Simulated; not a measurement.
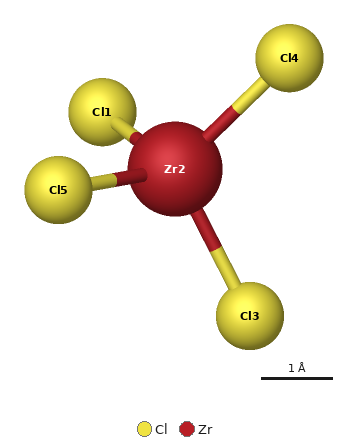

Figure 1. The structure as given in the input (ball-and-stick view, seen at a tilt; atoms are numbered from 1 in the order of the input). Sticks mark near contacts.

# ZrCl$_{4}$: frequency calculation

- system: ZrCl$_{4}$, SMILES Cl[Zr](Cl)(Cl)Cl
- method: HF/3-21G, RHF

The geometry was optimised with HF/3-21G. Figures and captions count atoms from 1; the log counts them from 0 in places.

**Input**
```yaml
crystal:
  periodic: [false, false, false]
  atoms:
    - {symbol: Cl, position_ang: [-0.113251, -0.237749, 2.371095]}
    - {symbol: Zr, position_ang: [-0.000004, 0.000002, 0.000000]}
    - {symbol: Cl, position_ang: [1.591882, -1.544284, -0.878930]}
    - {symbol: Cl, position_ang: [-2.144399, -0.443035, -0.946958]}
    - {symbol: Cl, position_ang: [0.665753, 2.225077, -0.545207]}
basis:
  gaussian:
    orbitals: 3-21G.json
phonons:
  temperatures: {t_min: 298.15, t_max: 298.15, t_step: 1}
total_charge: 0
magnetization:
  spin_polarized: false
hamiltonian:
  xc: hf
```

Run as:
```bash
dft run in.yaml --threads 1 --pin off --max-ram 3480MiB --events-out events.jsonl --progress --plain --runs-dir runs
```

**What the program printed**
```
Functional definition: HF
  name "HF"
  exchange = exact_x
  correlation = 0
1152 factors; integrals over basis functions are off by at most 8.9e-5 eV
mean field evaluation 1: about -145622.0082 eV, gradient 3.4e1 eV
mean field evaluation 2: about -145622.0109 eV, gradient 3.4e1 eV
mean field evaluation 4: about -145627.4103 eV, gradient 1.7e0 eV
mean field evaluation 8: about -145627.4281 eV, gradient 6.4e-4 eV
mean field -145627.42807968 eV, -5351.7092721123 hartree, gradient 2.3e-5 eV, S^2 0.000000; 0 other end points of the search recorded, 0 dependent functions left out
the calculation of the forces begins
reference -145627.42807968 eV, -5351.7092721123 hartree; 54, 54 occupied and 37, 37 virtual orbitals, 1152 factors
these checks for a lower state are left out or cut short: stability, starts, cluster_reference, orbital_swaps, neighbouring_geometries, increment
1152 factors; integrals over basis functions are off by at most 8.9e-5 eV
mean field evaluation 16: about -145627.4281 eV, gradient 4.7e-5 eV
mean field -145627.42807755 eV, -5351.7092720341 hartree, gradient 2.7e-6 eV, S^2 0.000000; 0 other end points of the search recorded, 0 dependent functions left out
the calculation of the forces begins
reference -145627.42807755 eV, -5351.7092720341 hartree; 54, 54 occupied and 37, 37 virtual orbitals, 1152 factors
these checks for a lower state are left out or cut short: stability, starts, cluster_reference, orbital_swaps, neighbouring_geometries, increment
1152 factors; integrals over basis functions are off by at most 8.9e-5 eV
mean field -145627.42807787 eV, -5351.7092720456 hartree, gradient 2.7e-6 eV, S^2 0.000000; 0 other end points of the search recorded, 0 dependent functions left out
the calculation of the forces begins
reference -145627.42807787 eV, -5351.7092720456 hartree; 54, 54 occupied and 37, 37 virtual orbitals, 1152 factors
these checks for a lower state are left out or cut short: stability, starts, cluster_reference, orbital_swaps, neighbouring_geometries, increment
1152 factors; integrals over basis functions are off by at most 8.9e-5 eV
mean field evaluation 32: about -145627.4281 eV, gradient 1.4e-6 eV
mean field -145627.42805808 eV, -5351.7092713185 hartree, gradient 1.4e-6 eV, S^2 0.000000; 0 other end points of the search recorded, 0 dependent functions left out
the calculation of the forces begins
reference -145627.42805808 eV, -5351.7092713185 hartree; 54, 54 occupied and 37, 37 virtual orbitals, 1152 factors
these checks for a lower state are left out or cut short: stability, starts, cluster_reference, orbital_swaps, neighbouring_geometries, increment
1152 factors; integrals over basis functions are off by at most 8.9e-5 eV
mean field -145627.42805261 eV, -5351.7092711174 hartree, gradient 1.4e-6 eV, S^2 0.000000; 0 other end points of the search recorded, 0 dependent functions left out
the calculation of the forces begins
reference -145627.42805261 eV, -5351.7092711174 hartree; 54, 54 occupied and 37, 37 virtual orbitals, 1152 factors
these checks for a lower state are left out or cut short: stability, starts, cluster_reference, orbital_swaps, neighbouring_geometries, increment
1152 factors; integrals over basis functions are off by at most 8.9e-5 eV
mean field -145627.42801012 eV, -5351.7092695560 hartree, gradient 1.4e-6 eV, S^2 0.000000; 0 other end points of the search recorded, 0 dependent functions left out
the calculation of the forces begins
reference -145627.42801012 eV, -5351.7092695560 hartree; 54, 54 occupied and 37, 37 virtual orbitals, 1152 factors
these checks for a lower state are left out or cut short: stability, starts, cluster_reference, orbital_swaps, neighbouring_geometries, increment
1152 factors; integrals over basis functions are off by at most 8.9e-5 eV
mean field -145627.42801015 eV, -5351.7092695571 hartree, gradient 1.4e-6 eV, S^2 0.000000; 0 other end points of the search recorded, 0 dependent functions left out
the calculation of the forces begins
reference -145627.42801015 eV, -5351.7092695571 hartree; 54, 54 occupied and 37, 37 virtual orbitals, 1152 factors
these checks for a lower state are left out or cut short: stability, starts, cluster_reference, orbital_swaps, neighbouring_geometries, increment
1152 factors; integrals over basis functions are off by at most 8.9e-5 eV
mean field -145627.42803829 eV, -5351.7092705911 hartree, gradient 1.4e-6 eV, S^2 0.000000; 0 other end points of the search recorded, 0 dependent functions left out
the calculation of the forces begins
reference -145627.42803829 eV, -5351.7092705911 hartree; 54, 54 occupied and 37, 37 virtual orbitals, 1152 factors
these checks for a lower state are left out or cut short: stability, starts, cluster_reference, orbital_swaps, neighbouring_geometries, increment
1152 factors; integrals over basis functions are off by at most 8.9e-5 eV
mean field evaluation 64: about -145627.4241 eV, gradient 6.6e-5 eV
mean field -145627.42803088 eV, -5351.7092703188 hartree, gradient 1.4e-6 eV, S^2 0.000000; 0 other end points of the search recorded, 0 dependent functions left out
the calculation of the forces begins
reference -145627.42803088 eV, -5351.7092703188 hartree; 54, 54 occupied and 37, 37 virtual orbitals, 1152 factors
these checks for a lower state are left out or cut short: stability, starts, cluster_reference, orbital_swaps, neighbouring_geometries, increment
1152 factors; integrals over basis functions are off by at most 8.9e-5 eV
mean field -145627.42807746 eV, -5351.7092720306 hartree, gradient 2.7e-6 eV, S^2 0.000000; 0 other end points of the search recorded, 0 dependent functions left out
the calculation of the forces begins
reference -145627.42807746 eV, -5351.7092720306 hartree; 54, 54 occupied and 37, 37 virtual orbitals, 1152 factors
these checks for a lower state are left out or cut short: stability, starts, cluster_reference, orbital_swaps, neighbouring_geometries, increment
1152 factors; integrals over basis functions are off by at most 8.9e-5 eV
mean field -145627.42807636 eV, -5351.7092719900 hartree, gradient 2.7e-6 eV, S^2 0.000000; 0 other end points of the search recorded, 0 dependent functions left out
the calculation of the forces begins
reference -145627.42807636 eV, -5351.7092719900 hartree; 54, 54 occupied and 37, 37 virtual orbitals, 1152 factors
Total energy: -145627.42807968 eV, -5351.7092721123 hartree
Atom 0 at    -0.113251    -0.237749     2.371095 Å, force     0.000074     0.000156    -0.001556 eV/Å
Atom 1 at    -0.000004     0.000002     0.000000 Å, force    -0.000003     0.000003    -0.000003 eV/Å
Atom 2 at     1.591882    -1.544284    -0.878930 Å, force    -0.001045     0.001013     0.000577 eV/Å
Atom 3 at    -2.144399    -0.443035    -0.946958 Å, force     0.001411     0.000292     0.000623 eV/Å
Atom 4 at     0.665753     2.225077    -0.545207 Å, force    -0.000438    -0.001464     0.000359 eV/Å
Dipole moment:     0.000000    -0.000000     0.000000 e Å
Vibrations: 95.76 95.76 101.35 101.35 101.35 358.55 415.75 415.75 415.75 cm⁻¹, zero-point energy 0.130268 eV
```

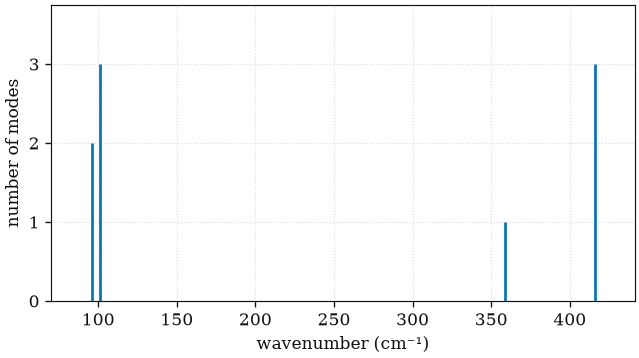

Figure 2. Harmonic vibrational wavenumbers from the force constants; neighbouring modes closer than 3 cm⁻¹ are counted in one stick. 9 modes from 96 to 416 cm⁻¹, none imaginary.

**Key numbers**

| quantity | value |
| --- | --- |
| outcome | converged |
| total energy | −5351.709272 hartree |
| basis functions | 91 |
| largest force | 0.002 eV/Å |
| zero-point energy | 0.004787 hartree |
| dipole moment | 0.00 D |
| wavenumbers, lowest and highest | 96 and 416 cm⁻¹ |
| hardware | 1 thread of Arm Neoverse V1, 24 GiB of memory available, shared host |
| wall time | 34 s |
| peak memory | 0.27 GiB |
